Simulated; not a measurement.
**Molecular dynamics, with input and output: C₁₂H₁₆OTi**

The run: molecular dynamics of C₁₂H₁₆OTi (TiCp2Me(OMe)). Method and program: RKS r2SCAN, rpa/def2-SVP.

The geometry comes from this level: r2SCAN-D4/def2-SVP.

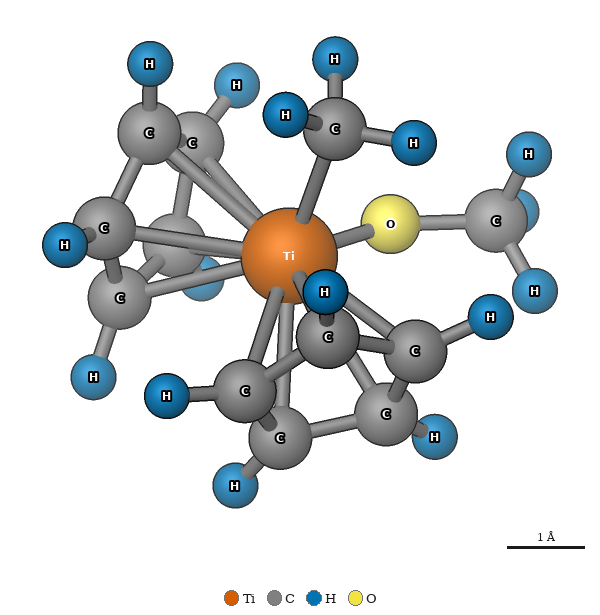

The input geometry (ball-and-stick view, seen at a tilt). Sticks mark near contacts.

Input file:
```yaml
crystal:
  periodic: [false, false, false]
  atoms:
    - {symbol: Ti, position_ang: [-0.054889, -0.021325, -0.110020]}
    - {symbol: C, position_ang: [-1.845530, 0.236606, 1.473268]}
    - {symbol: C, position_ang: [-0.784813, 1.055106, 1.921947]}
    - {symbol: C, position_ang: [0.302507, 0.210062, 2.275969]}
    - {symbol: C, position_ang: [-0.088399, -1.127047, 2.043396]}
    - {symbol: C, position_ang: [-1.406665, -1.117682, 1.525890]}
    - {symbol: H, position_ang: [-2.823670, 0.579778, 1.138171]}
    - {symbol: H, position_ang: [-0.796013, 2.142063, 1.987950]}
    - {symbol: H, position_ang: [1.280855, 0.542820, 2.623014]}
    - {symbol: H, position_ang: [0.535613, -2.012192, 2.171927]}
    - {symbol: H, position_ang: [-1.988545, -1.997379, 1.253376]}
    - {symbol: C, position_ang: [0.057848, -0.264040, -2.505313]}
    - {symbol: C, position_ang: [-0.717184, 0.895350, -2.258189]}
    - {symbol: C, position_ang: [-1.913161, 0.496574, -1.608421]}
    - {symbol: C, position_ang: [-1.871899, -0.912292, -1.450523]}
    - {symbol: C, position_ang: [-0.649950, -1.381304, -1.998165]}
    - {symbol: H, position_ang: [1.061315, -0.285141, -2.928370]}
    - {symbol: H, position_ang: [-0.448926, 1.915192, -2.527483]}
    - {symbol: H, position_ang: [-2.715051, 1.160519, -1.285430]}
    - {symbol: H, position_ang: [-2.646112, -1.527430, -0.993210]}
    - {symbol: H, position_ang: [-0.296530, -2.412817, -1.991077]}
    - {symbol: C, position_ang: [0.868336, 1.937887, -0.207395]}
    - {symbol: H, position_ang: [1.503534, 1.956384, -1.107743]}
    - {symbol: H, position_ang: [1.517532, 2.064169, 0.674956]}
    - {symbol: H, position_ang: [0.174149, 2.793622, -0.249683]}
    - {symbol: O, position_ang: [1.582404, -0.812259, -0.226673]}
    - {symbol: C, position_ang: [2.775682, -0.991915, 0.446637]}
    - {symbol: H, position_ang: [3.389283, -0.069364, 0.408504]}
    - {symbol: H, position_ang: [3.367310, -1.806419, -0.014769]}
    - {symbol: H, position_ang: [2.630978, -1.247554, 1.517470]}
basis:
  gaussian: {orbitals: def2-SVP}
hamiltonian: {xc: {name: r2SCAN}}
correlation: {method: rpa}
md: {timestep: 1 fs, n_steps: 15, ensemble: nve, temperature: 1500, initial_velocities: maxwell_boltzmann, seed: 92}
scf: {omitted_lower_state_checks: [starts]}
```

Launched with:
```bash
dft run in.yaml --threads 2 --pin off --events-out ev --progress --plain --max-ram 32768MiB --backend cuda --devices 0, --max-vram 18GiB
```

Log:
```
Error: forces are implemented only for Hartree–Fock and Kohn–Sham states of molecules, for MP2, coupled cluster and FCI on these and for active spaces without a correction or with SC-NEVPT2: ask for no forces
```

What the run reported:

```tsv
quantity	value
outcome	refused by the program
hardware	2 CPU threads, shared host
```

What went wrong:

The program refused the input: “forces are implemented only for Hartree–Fock and Kohn–Sham states of molecules, for MP2, coupled cluster and FCI on these and for active spaces without a correction or with SC-NEVPT2: ask for no forces”

Timing: the run behind this (30 atoms in its input) lasted 0.05 s of wall time on one NVIDIA H100 GPU, with 2 threads of AMD EPYC 7R13. The machine and GPU were shared with other jobs. The program was a development build.
